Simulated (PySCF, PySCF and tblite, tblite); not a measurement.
# trimethylhydrazine (C₃H₁₀N₂): a path driven as pyramidal inversion, and NMR exchange

Aim: the barrier and rate of pyramidal inversion in trimethylhydrazine (C₃H₁₀N₂) (`CNN(C)C`), and what it does to NMR lines.

Computed with tblite 0.8.0 (tight binding) and PySCF 2.14.0 (DFT, with response routines of our own); each step states its level. Atoms count from 0 throughout.

### 1 The molecule as given

15 atoms, charge 0, multiplicity 1; geometry from: force field or distance geometry start.

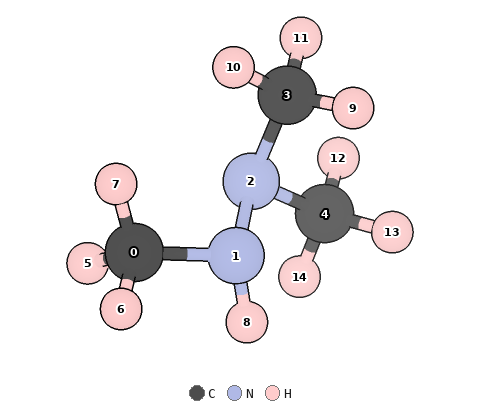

The starting geometry (carbon dark grey, nitrogen light blue, hydrogen pink), atoms numbered.

### 2 GFN2-xTB relaxation, start minimum

Job settings and geometry (Å):

```
{"job": {"xc": "GFN2-xTB", "basis": "xTB", "kind": "relax"}, "charge": 0, "multiplicity": 1}
C      1.907400     0.624300    -0.537100
N      0.622800     0.109000    -1.055100
N     -0.208200    -0.249800     0.097900
C     -1.091100     0.906000     0.388100
C     -1.048300    -1.408200    -0.249000
H      2.408600    -0.111000     0.086600
H      2.553300     0.868900    -1.384900
H      1.765600     1.553600     0.041900
H      0.856100    -0.725200    -1.605200
H     -1.722200     1.179500    -0.452900
H     -0.505300     1.772000     0.692400
H     -1.749500     0.660000     1.244600
H     -1.699500    -1.680400     0.593900
H     -1.674200    -1.220600    -1.136200
H     -0.419900    -2.269900    -0.463100
```

Launch:

```console
> OMP_NUM_THREADS=1 python ens_run.py task.json out
```

One launch serves the whole session.

What it wrote:

```text
step      E/eV     max force
  0    -471.28263    1.084
  1    -471.32502    0.497
  2    -471.34382    0.375
  3    -471.35863    0.336
  4    -471.36938    0.316
  5    -471.37489    0.172
  6    -471.37724    0.143
  7    -471.37832    0.097
  8    -471.37910    0.083
  9    -471.37965    0.049
 10    -471.37994    0.045
 11    -471.38015    0.039
 12    -471.38043    0.052
 13    -471.38085    0.060
 14    -471.38134    0.064
 15    -471.38185    0.075
 16    -471.38241    0.086
 17    -471.38307    0.090
 18    -471.38375    0.076
 19    -471.38437    0.066
 20    -471.38494    0.074
 21    -471.38565    0.075
 22    -471.38660    0.096
 23    -471.38762    0.093
 24    -471.38849    0.072
 25    -471.38937    0.074
 26    -471.39047    0.095
 27    -471.39185    0.105
 28    -471.39347    0.118
 29    -471.39525    0.153
 30    -471.39748    0.174
 31    -471.40103    0.180
 32    -471.40666    0.238
 33    -471.41175    0.280
 34    -471.38141    0.875
 35    -471.41712    0.172
 36    -471.41879    0.118
 37    -471.42278    0.160
 38    -471.42453    0.157
 39    -471.43030    0.179
 40    -471.43461    0.181
 41    -471.44221    0.226
 42    -471.45041    0.320
 43    -471.45843    0.342
 44    -471.46597    0.239
 45    -471.46997    0.276
 46    -471.46960    0.338
 47    -471.47545    0.124
 48    -471.47685    0.096
 49    -471.48090    0.105
 50    -471.48206    0.096
 51    -471.48356    0.082
 52    -471.48436    0.087
 53    -471.48549    0.078
 54    -471.48669    0.088
 55    -471.48807    0.090
 56    -471.48933    0.074
 57    -471.49057    0.085
 58    -471.49194    0.090
 59    -471.49342    0.089
 60    -471.49484    0.095
 61    -471.49625    0.103
 62    -471.49764    0.110
 63    -471.49939    0.183
 64    -471.50163    0.131
 65    -471.50666    0.152
 66    -471.50889    0.146
 67    -471.51370    0.180
 68    -471.51552    0.103
 69    -471.51701    0.058
 70    -471.51759    0.073
 71    -471.51812    0.062
 72    -471.51865    0.052
 73    -471.51912    0.055
 74    -471.51952    0.047
 75    -471.51982    0.035
 76    -471.52004    0.031
 77    -471.52019    0.027
 78    -471.52027    0.021
 79    -471.52031    0.012
 80    -471.52033    0.009
 81    -471.52036    0.009
 82    -471.52038    0.012
 83    -471.52040    0.013
 84    -471.52043    0.013
 85    -471.52046    0.013
 86    -471.52050    0.016
 87    -471.52055    0.015
 88    -471.52059    0.015
 89    -471.52061    0.013
 90    -471.52064    0.014
 91    -471.52067    0.014
 92    -471.52071    0.011
 93    -471.52074    0.013
 94    -471.52077    0.013
 95    -471.52080    0.013
 96    -471.52084    0.019
 97    -471.52088    0.022
 98    -471.52094    0.021
 99    -471.52099    0.019
100    -471.52103    0.010
101    -471.52105    0.010
102    -471.52106    0.008
103    -471.52107    0.005
104    -471.52107    0.004
105    -471.52108    0.003
106    -471.52108    0.004
107    -471.52108    0.004
108    -471.52108    0.004
109    -471.52109    0.005
110    -471.52109    0.003
111    -471.52109    0.003
```

Gain 0.238 eV; displacement 0.66 Å root mean square.

### 3 Relaxed scan, inversion

Job settings and geometry (Å):

```
{"job": {"xc": "GFN2-xTB", "basis": "xTB", "coordinate": [["t", [8, 0, 2, 1], 0.3333333333333333], ["t", [0, 2, 8, 1], 0.3333333333333333], ["t", [2, 8, 0, 1], 0.3333333333333333]], "kind": "drive"}, "charge": 0, "multiplicity": 1}
C      1.978009     0.220418    -0.570084
N      0.600783     0.568706    -0.840823
N     -0.285323     0.094217     0.154947
C     -1.424211     0.985252     0.240683
C     -0.693872    -1.283920    -0.040282
H      2.197453    -0.854963    -0.629590
H      2.606520     0.743720    -1.289047
H      2.217388     0.567428     0.433145
H      0.324327     0.247789    -1.774489
H     -2.067015     0.940669    -0.651630
H     -1.052584     2.000407     0.355131
H     -2.014712     0.717029     1.114766
H     -1.314160    -1.590396     0.799552
H     -1.265390    -1.426096    -0.973139
H      0.188372    -1.922270    -0.067456
```

What it wrote:

```text
point  coordinate     E/eV
  0    -25.200     -471.48612
  1    -17.400     -471.40797
  2     -9.200     -471.32591
  3     -0.300     -471.28741
  4      8.400     -471.29176
  5     17.000     -471.34936
  6     24.900     -471.40973
  7     31.900     -471.43469
```

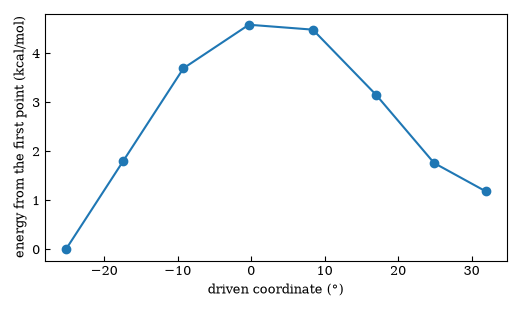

Energy along the scan.

### 4 Nudged elastic band, leg 1

The job, as its differences from that of step 3:

```diff
@@ -1,2 +1,2 @@
-{"job": {"xc": "GFN2-xTB", "basis": "xTB", "coordinate": [["t", [8, 0, 2, 1], 0.3333333333333333], ["t", [0, 2, 8, 1], 0.3333333333333333], ["t", [2, 8, 0, 1], 0.3333333333333333]], "kind": "drive"}, "charge": 0, "multiplicity": 1}
+{"job": {"xc": "GFN2-xTB", "basis": "xTB", "kind": "neb"}, "charge": 0, "multiplicity": 1}
 C      1.978009     0.220418    -0.570084
```

What it wrote:

```text
image   E - E0 / eV
  0       0.0000
  1       0.1128
  2      12.5763
  3       0.0711
  4       0.0881
  5       0.0273
  6      -0.0000
```

The run did not converge, so its numbers are no properties of the molecule.

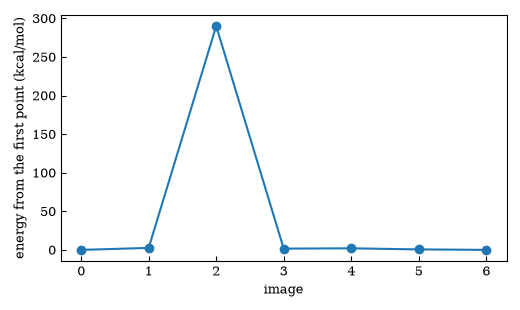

Energy along the band.

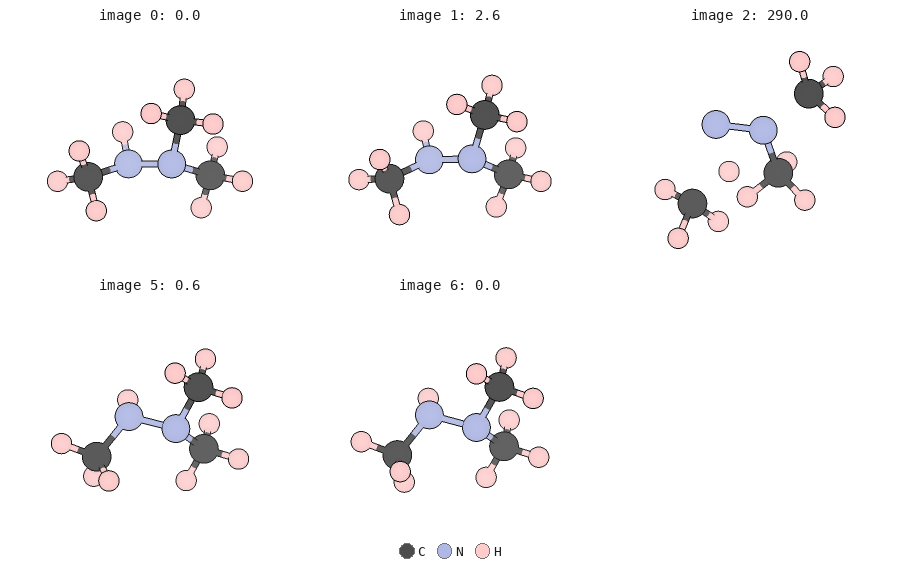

Images along the band, with energies in kcal/mol.

### 5 Saddle search, leg 1

Job settings and geometry (Å):

```
{"job": {"xc": "GFN2-xTB", "basis": "xTB", "kind": "saddle"}, "charge": 0, "multiplicity": 1}
C      2.019616     0.354595    -0.323206
N      0.637829     0.173252    -0.644165
N     -0.277384    -0.077831     0.366858
C     -1.281111     0.969188     0.467626
C     -0.884583    -1.393757     0.244348
H      2.604107    -0.576769    -0.397709
H      2.470578     1.093339    -0.989237
H      2.089967     0.718730     0.701185
H      0.328517     0.220521    -1.603020
H     -1.933152     1.021653    -0.418407
H     -0.774657     1.925350     0.584807
H     -1.897288     0.784848     1.346098
H     -1.485169    -1.591717     1.130541
H     -1.525678    -1.485184    -0.646184
H     -0.091592    -2.136218     0.180464
```

What it wrote:

```text
step      E/eV     max force
  0    -471.28741   0.1888
  1    -471.28633   0.1249
  2    -471.28755   0.1185
  3    -471.28893   0.0808
  4    -471.28998   0.1160
  5    -471.29096   0.0445
  6    -471.29168   0.0990
  7    -471.29157   0.0194
  8    -471.29192   0.0641
  9    -471.29181   0.0133
 10    -471.29205   0.0201
 11    -471.29221   0.0160
 12    -471.29226   0.0130
 13    -471.29227   0.0024
lowest wavenumbers (cm-1): -468.7 95.0 180.0 202.2 203.8 280.7
```

Point group Cs; 1 imaginary mode, 469i cm⁻¹, carried by H8, N1. Steps downhill from it reached both ends.

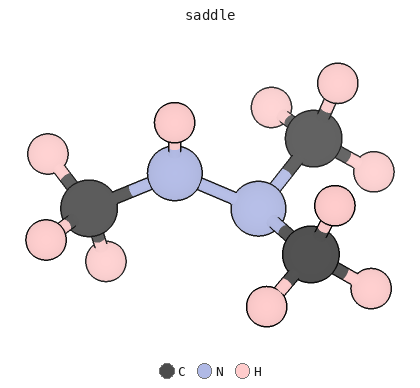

The saddle point.

### 6 DFT refinement, start: B3LYP-D3(BJ)/def2-SVP

Job settings and geometry (Å):

```
{"job": {"xc": "B3LYP", "basis": "def2-SVP", "kind": "refine"}, "charge": 0, "multiplicity": 1}
C      1.978009     0.220418    -0.570084
N      0.600783     0.568706    -0.840823
N     -0.285323     0.094217     0.154947
C     -1.424211     0.985252     0.240683
C     -0.693872    -1.283920    -0.040282
H      2.197453    -0.854963    -0.629590
H      2.606520     0.743720    -1.289047
H      2.217388     0.567428     0.433145
H      0.324327     0.247789    -1.774489
H     -2.067015     0.940669    -0.651630
H     -1.052584     2.000407     0.355131
H     -2.014712     0.717029     1.114766
H     -1.314160    -1.590396     0.799552
H     -1.265390    -1.426096    -0.973139
H      0.188372    -1.922270    -0.067456
```

What it wrote:

```text
step      E/eV     max force
  0     -6248.82503   0.5087
  1     -6248.86243   0.1946
  2     -6248.86347   0.3181
  3     -6248.86384   0.1617
  4     -6248.86685   0.1324
  5     -6248.86866   0.0349
  6     -6248.86888   0.0306
  7     -6248.86896   0.0197
  8     -6248.86903   0.0100
```

Run time: 46 s. Hardware: 1 thread of Intel Xeon 6975P-C, shared host; peak memory 0.55 GiB.

Gain 0.044 eV; displacement 0.08 Å root mean square.

DFT refinement, saddle of leg 1: B3LYP-D3(BJ)/def2-SVP:

Job settings and geometry (Å):

```
{"job": {"xc": "B3LYP", "basis": "def2-SVP", "kind": "refine"}, "charge": 0, "multiplicity": 1}
C      2.020015     0.350575    -0.327198
N      0.643422     0.137358    -0.645788
N     -0.279199    -0.064305     0.368402
C     -1.280713     0.988896     0.413795
C     -0.888185    -1.382869     0.298999
H      2.668254    -0.425692    -0.754984
H      2.378539     1.327244    -0.678147
H      2.111789     0.318220     0.755926
H      0.341915     0.134497    -1.608623
H     -1.931823     0.992883    -0.473850
H     -0.771053     1.948293     0.479522
H     -1.897665     0.853854     1.300331
H     -1.501856    -1.537345     1.184637
H     -1.517244    -1.512437    -0.595075
H     -0.096195    -2.129172     0.282051
```

What it wrote:

```text
step      E/eV     max force
  0     -6248.58973   0.5299
  1     -6248.63181   0.1727
  2     -6248.63066   0.1802
  3     -6248.63382   0.0503
  4     -6248.63391   0.0262
  5     -6248.63391   0.0532
  6     -6248.63410   0.0090
```

Run time: 36 s. Hardware: 1 thread of Intel Xeon 6975P-C, shared host; peak memory 0.57 GiB.

Gain 0.044 eV; displacement 0.05 Å root mean square.

[end of part 1 of 2]
